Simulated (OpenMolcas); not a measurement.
# doublet BH3O+: levels of theory compared

Wanted: a comparison of 3 runs (UM06-2X/STO-3G, UPBE0/STO-3G, ROMP2/STO-3G) of doublet BH3O+. 

The results are computed with OpenMolcas 26.06.

1 further run of the same task is left out (set aside as unsound or not needed).

## 1. The structure to begin with

The species is BH3O+ (5 atoms), meant as a doublet with charge +1. As SMILES of the parent species, `[H]B([H])O`. The coordinates come from a GFN2-xTB relaxation. That shape belongs to the parent species and isn't relaxed for this state.

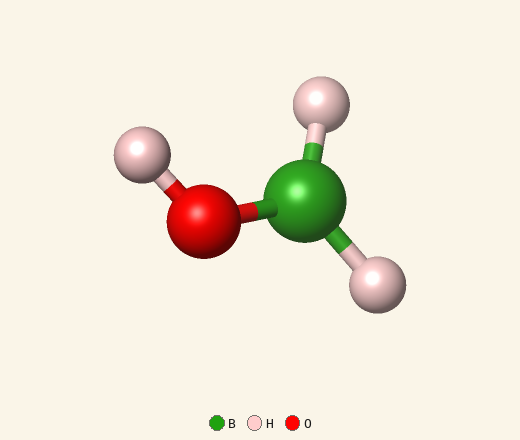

The structure, seen from a chosen angle (boron green, hydrogen pink, oxygen red).

## 2. A single-point energy at UM06-2X/STO-3G (run 1)

Input file test.input:

```
* BH3O Kohn-Sham DFT
&GATEWAY
BasLib
$CurrDir
Coord
5
angstrom
B        0.270970       0.302480      -0.108500
H        1.403550       0.390040      -0.395610
H       -0.432910       1.251360      -0.080700
O       -0.159420      -0.918700       0.174490
H       -1.082200      -1.025180       0.410320
Basis
STO-3G
Group
NoSym
&SEWARD
GridInput
Grid=UltraFine
End of Grid
&SCF
UHF
Charge
1
Spin
2
KSDFT
M062X
Thresholds
1e-10 1e-07 1e-07 1e-05
PrOrbitals
1 1
```

The basis set STO-3G is read from a file made from the Basis Set Exchange's data (not shown).

Run with:

```bash
export MOLCAS_MEM=1860
pymolcas test.input > test.log
```

The log of the run:

```text
--- Start Module: gateway ---
[...]
--- Stop Module: gateway /rc=_RC_ALL_IS_WELL_ ---
--- Start Module: seward ---
[...]
      Basis functions           13
--- Stop Module: seward /rc=_RC_ALL_IS_WELL_ ---
--- Start Module: scf ---
[...]
       Convergence after  19 Iterations
[...]
::    Total KS-DFT energy                            -100.1522850659
[...]
      Total spin, S                                     0.5028675497
[...]
      Total electronic charge=   15.000000
      Total            charge=    1.000000
[...]
      Dipole Moment (debye):
      Origin of the operator (angstrom)=    0.0107   -0.3578    0.0510
                   X= -1.4346E+00               Y=  1.1581E+00               Z=  1.7121E-01           Total=  1.8516E+00
      Center of Charge (angstrom)
[...]
--- Stop Module: scf /rc=_RC_ALL_IS_WELL_ ---
[...]
```

Run time: 11 s. Hardware: 1 thread of Arm Neoverse V1, shared host; peak memory 0.37 GiB.

## 3. The energy at UPBE0/STO-3G (run 2)

Input file test.input:

```
&GATEWAY
BASLIB=$CurrDir
COORD
5
angstrom
B        0.270970       0.302480      -0.108500
H        1.403550       0.390040      -0.395610
H       -0.432910       1.251360      -0.080700
O       -0.159420      -0.918700       0.174490
H       -1.082200      -1.025180       0.410320
BASIS=STO-3G
GROUP=NoSym
&SEWARD
GRIDINPUT
Grid=UltraFine
End of Grid
&SCF
UHF
CHARGE=1
SPIN=2
KSDFT=PBE0
THRESHOLDS=1e-10 1e-07 1e-07 1e-05
PRORBITALS=1 1
```

The basis set STO-3G is read from a file made from the Basis Set Exchange's data (not shown).

Run with:

```bash
export MOLCAS_MEM=1860
pymolcas test.input > test.log
```

The log of the run:

```text
--- Start Module: gateway ---
[...]
--- Stop Module: gateway /rc=_RC_ALL_IS_WELL_ ---
--- Start Module: seward ---
[...]
      Basis functions           13
--- Stop Module: seward /rc=_RC_ALL_IS_WELL_ ---
--- Start Module: scf ---
[...]
       Convergence after  20 Iterations
[...]
::    Total KS-DFT energy                            -100.0555388718
[...]
      Total spin, S                                     0.5023381277
[...]
      Total electronic charge=   15.000000
      Total            charge=    1.000000
[...]
      Dipole Moment (debye):
      Origin of the operator (angstrom)=    0.0107   -0.3578    0.0510
                   X= -1.4113E+00               Y=  1.1357E+00               Z=  1.6887E-01           Total=  1.8194E+00
      Center of Charge (angstrom)
[...]
--- Stop Module: scf /rc=_RC_ALL_IS_WELL_ ---
[...]
```

Wall time 7.8 s (1 thread of Arm Neoverse V1, shared host); peak memory 0.37 GiB.

## 4. A single-point energy at ROMP2/STO-3G (run 3)

Input file test.inp:

```
* BH3O ROMP2
&GATEWAY
BASLIB=$CurrDir
COORD
5
angstrom
B        0.270970       0.302480      -0.108500
H        1.403550       0.390040      -0.395610
H       -0.432910       1.251360      -0.080700
O       -0.159420      -0.918700       0.174490
H       -1.082200      -1.025180       0.410320
BASIS=STO-3G
GROUP=NoSym
&SEWARD
&SCF
UHF
CHARGE=1
SPIN=2
THRESHOLDS=1e-10 1e-07 1e-07 1e-05
PRORBITALS=1 1
&RASSCF
FILEORB=$Project.UnaOrb
SPIN=2
NACTEL=1 0 0
INACTIVE=7
RAS2=1
OUTORBITALS=Canonical
ORBLISTING=Nothing
&CASPT2
IPEA=0.0
FROZEN=2
```

The basis set STO-3G is read from a file made from the Basis Set Exchange's data (not shown).

Run with:

```bash
export MOLCAS_MEM=1860
pymolcas test.inp > test.log
```

The log of the run:

```text
--- Start Module: gateway ---
[...]
--- Stop Module: gateway /rc=_RC_ALL_IS_WELL_ ---
[...]
      Basis functions           13
[...]
       Convergence after  31 Iterations
[...]
::    Total SCF energy                                -99.6359694236
[...]
      Total spin, S                                     0.5057503234
[...]
--- Start Module: rasscf ---
[...]
      Number of active orbitals                  1
[...]
      Spin quantum number                      0.5
[...]
      Active orbitals                            1
[...]
      Number of CSFs                             1
[...]
      Number of root(s) required                 1
[...]
      Convergence after 12 iterations
[...]
      printout of CI-coefficients larger than  0.05 for root  1
      energy=     -99.633012
      conf/sym  1     Coeff  Weight
             1  u   1.00000 1.00000
      Natural orbitals and occupation numbers for root  1
      sym 1:   1.000000
      ************************************************************************************************************************
      *                                                    Final results                                                     *
[...]
::    RASSCF root number  1 Total energy:    -99.63301191
[...]
      Total electronic charge=   15.000000
      Total            charge=    1.000000
[...]
      Dipole Moment (debye):
      Origin of the operator (angstrom)=    0.0107   -0.3578    0.0510
                   X= -1.9688E+00               Y= -3.4363E-01               Z=  5.1627E-01           Total=  2.0642E+00
      Center of Charge (angstrom)
[...]
--- Stop Module: rasscf /rc=_RC_ALL_IS_WELL_ ---
--- Start Module: caspt2 ---
[...]
 ###    WARNING: User changed nr of frozen orbitals.                         ###
 ###############################################################################
[...]
      E2 (Variational):          -0.0726733723
      Total energy:             -99.7056852836
[...]
      Reference weight:           0.96711
[...]
::    CASPT2 Root  1     Total energy:    -99.70568528
[...]
--- Stop Module: caspt2 /rc=_RC_ALL_IS_WELL_ ---
[...]
```

It took 2.9 s on 1 thread of Arm Neoverse V1, shared host; peak memory 0.37 GiB.

## 5. The series

| run | level | integration grid | frozen core orbitals | energy (Eh) | HOMO energy (eV) | LUMO energy (eV) | ⟨S²⟩ | wall time |
| --- | --- | --- | --- | --- | --- | --- | --- | --- |
| 1 | UM06-2X/STO-3G | UltraFine | – | -100.152285 | -19.17 | -12.67 | 0.756 | 11 s |
| 2 | UPBE0/STO-3G | UltraFine | – | -100.055539 | -17.85 | -13.71 | 0.755 | 7.8 s |
| 3 | ROMP2/STO-3G | – | 2 | -99.705685 | – | – | – | 2.9 s |

## 6. Summary of results

| quantity | value |
| --- | --- |
| run 3: total energy | -99.70569 Eh |

**Reading.** Totals of different functionals can't be ranked against each other. In runs 1, 2, 3 the basis is minimal, so the values are rough. All runs together took 21 s, the longest 11 s.
